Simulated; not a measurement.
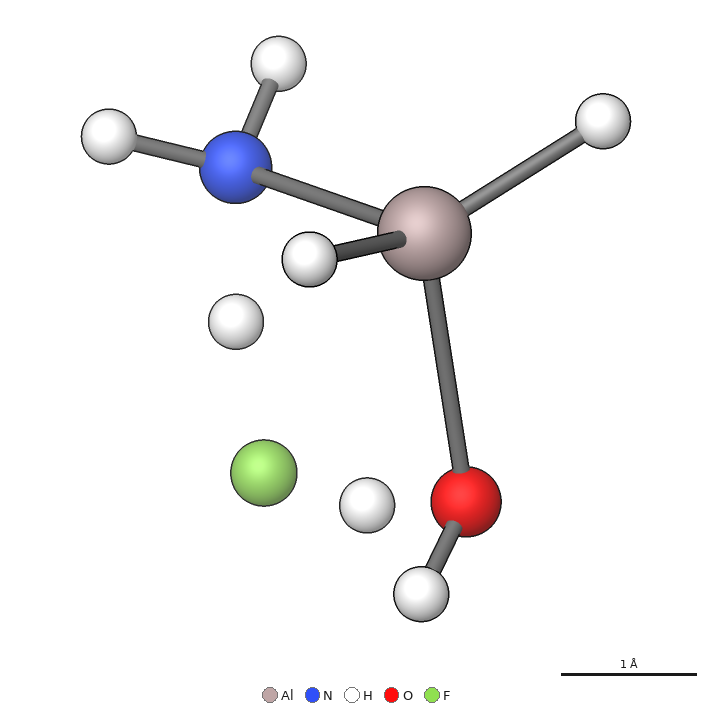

The picture shows the input geometry.

Input:

```yaml
crystal:
  periodic: [false, false, false]
  atoms:
    - {symbol: Al, position_ang: [-0.935509, 0.245634, -1.000093]}
    - {symbol: N, position_ang: [0.569910, -1.250910, -0.292702]}
    - {symbol: H, position_ang: [-0.464645, 0.812091, -2.397669]}
    - {symbol: H, position_ang: [-2.377587, -0.266096, -0.584628]}
    - {symbol: H, position_ang: [0.599420, 1.013429, 1.179948]}
    - {symbol: O, position_ang: [-0.314243, 1.637126, 0.554853]}
    - {symbol: H, position_ang: [1.113354, -0.600983, 0.740505]}
    - {symbol: F, position_ang: [1.399025, 0.212373, 1.585643]}
    - {symbol: H, position_ang: [1.279499, -1.475231, -0.989593]}
    - {symbol: H, position_ang: [0.152273, -2.129146, 0.012119]}
    - {symbol: H, position_ang: [-1.021398, 1.801913, 1.191417]}
basis:
  gaussian: {orbitals: def2-SVP}
hamiltonian: {xc: pbe0, dispersion: d4}
saddle:
  f_tol: 0.04
  max_steps: 70
  order_check: false
  mode_guess:
    - [-0.3875, 1.3080, 0.3980]
    - [1.0795, -0.1824, 1.0894]
    - [0.0000, 0.0000, 0.0000]
    - [0.0000, 0.0000, 0.0000]
    - [1.3841, -1.1571, 0.8294]
    - [-1.0044, -0.1483, -1.2062]
    - [-0.6434, -1.1602, -1.4733]
    - [-0.4284, 1.3400, 0.3626]
    - [0.0000, 0.0000, 0.0000]
    - [0.0000, 0.0000, 0.0000]
    - [0.0000, 0.0000, 0.0000]
```

Result (its end):

```
986 factors; integrals over basis functions are off by at most 3.5e-4 eV
mean field -12948.98339220 eV, -475.8663625273 hartree, gradient 5.6e-5 eV, S^2 0.000000; 0 other end points of the search recorded, 0 dependent functions left out
the calculation of the forces begins
reference -12948.98342616 eV, -475.8663637751 hartree; 22, 22 occupied and 73, 73 virtual orbitals, 986 factors
these checks for a lower state are left out or cut short: stability, starts, cluster_reference, orbital_swaps, neighbouring_geometries, increment
986 factors; integrals over basis functions are off by at most 3.5e-4 eV
mean field -12948.98367361 eV, -475.8663728688 hartree, gradient 2.3e-6 eV, S^2 0.000000; 0 other end points of the search recorded, 0 dependent functions left out
the calculation of the forces begins
reference -12948.98370754 eV, -475.8663741157 hartree; 22, 22 occupied and 73, 73 virtual orbitals, 986 factors
these checks for a lower state are left out or cut short: stability, starts, cluster_reference, orbital_swaps, neighbouring_geometries, increment
986 factors; integrals over basis functions are off by at most 3.5e-4 eV
mean field -12948.98056445 eV, -475.8662586093 hartree, gradient 1.1e-6 eV, S^2 0.000000; 0 other end points of the search recorded, 0 dependent functions left out
the calculation of the forces begins
reference -12948.98059847 eV, -475.8662598593 hartree; 22, 22 occupied and 73, 73 virtual orbitals, 986 factors
these checks for a lower state are left out or cut short: stability, starts, cluster_reference, orbital_swaps, neighbouring_geometries, increment
986 factors; integrals over basis functions are off by at most 3.5e-4 eV
mean field -12948.98424282 eV, -475.8663937870 hartree, gradient 1.7e-6 eV, S^2 0.000000; 0 other end points of the search recorded, 0 dependent functions left out
the calculation of the forces begins
reference -12948.98427674 eV, -475.8663950336 hartree; 22, 22 occupied and 73, 73 virtual orbitals, 986 factors
saddle step  70: F+E_penalty+E_count = -12949.08089460 eV  max|allowed force component| = 1.043e-1 eV/Å  curvature = +0.0747 eV/Å²  mode residual = 3.94e-1 eV/Å²  Δτ_max = 0.0501 Å  (1 rotations, 4 force calls, 65 SCF iters)  cluster: 3 rotations left out, max|force component along them| = 3.662e-8 eV/Å
Error: the saddle search did not converge after 70 steps: max|allowed force component| = 1.04e-1 eV/Å (threshold 4.0e-2). At the last step the curvature along the mode is +0.075 eV/Å² (extrapolated from the last rotation, not read by a force call), not resolved as negative, so the search is still climbing. That curvature's residual is 3.94e-1 eV/Å². Where the curvature misses the negative of `saddle.curvature_tol` by less than that, a larger `saddle.rotation.max_rotations` or a tighter `saddle.rotation.residual_tol` may find a negative one. To go on, start nearer the saddle, give a better `saddle.mode_guess`, or set a larger `saddle.max_steps` (a set value also replaces the default of 250 for a search that goes on from a second negative curvature), or search again from the last step's geometry and mode. From 67 of its steps before the last this search moved with no negative curvature along its mode to follow. A search started from a geometry of this one does not count those moves and, where it converges, warns only of its own. Where this run's directory can be resumed (`checkpoint.write`), a resume goes on for up to `saddle.max_steps` more
F+E_penalty+E_count at the last step = -12949.08089460 eV
to start another search from the last step: its geometry and its mode (saddle.mode_guess, Cartesian):
  atoms:
    - { symbol: Al, position_ang: [-1.18621968, 0.35273779, -1.17317328] }
    - { symbol: N, position_ang: [-0.03362500, -0.96673912, -0.80999372] }
    - { symbol: H, position_ang: [-0.83348018, 1.30325822, -2.41545260] }
    - { symbol: H, position_ang: [-2.70006906, 0.07355535, -0.71437805] }
    - { symbol: H, position_ang: [-0.96212964, 2.76813330, -0.26184309] }
    - { symbol: O, position_ang: [-0.96288683, 1.91522075, 0.19471951] }
    - { symbol: H, position_ang: [3.61060803, -1.90098441, 2.81462363] }
    - { symbol: F, position_ang: [4.12399415, -2.64738973, 2.98806311] }
    - { symbol: H, position_ang: [0.89674373, -1.05986321, -1.20066087] }
    - { symbol: H, position_ang: [-0.24315050, -1.77136951, -0.23052723] }
    - { symbol: H, position_ang: [-1.70968603, 1.93364058, 0.80842259] }
  mode_guess:
    - [0.05324179, -0.05362554, 0.05959919]
    - [0.12810850, 0.05115171, 0.19334700]
    - [0.06275787, -0.08128658, 0.03785471]
    - [0.04398633, -0.09214713, 0.00616418]
    - [0.28315622, -0.11426351, 0.11105917]
    - [0.04423307, -0.14274652, 0.05564659]
    - [-0.47442323, 0.13772076, -0.47832635]
    - [-0.34073723, 0.28351820, -0.23758916]
    - [0.09523136, 0.02703590, 0.12304501]
    - [0.10436649, 0.01633628, 0.13410627]
    - [0.00007885, -0.03169355, -0.00490660]
```

The run did not converge.

The run behind this (11 atoms in its input) lasted 2.8 min of wall time on 4 threads (processor not recorded). The program was a development build.
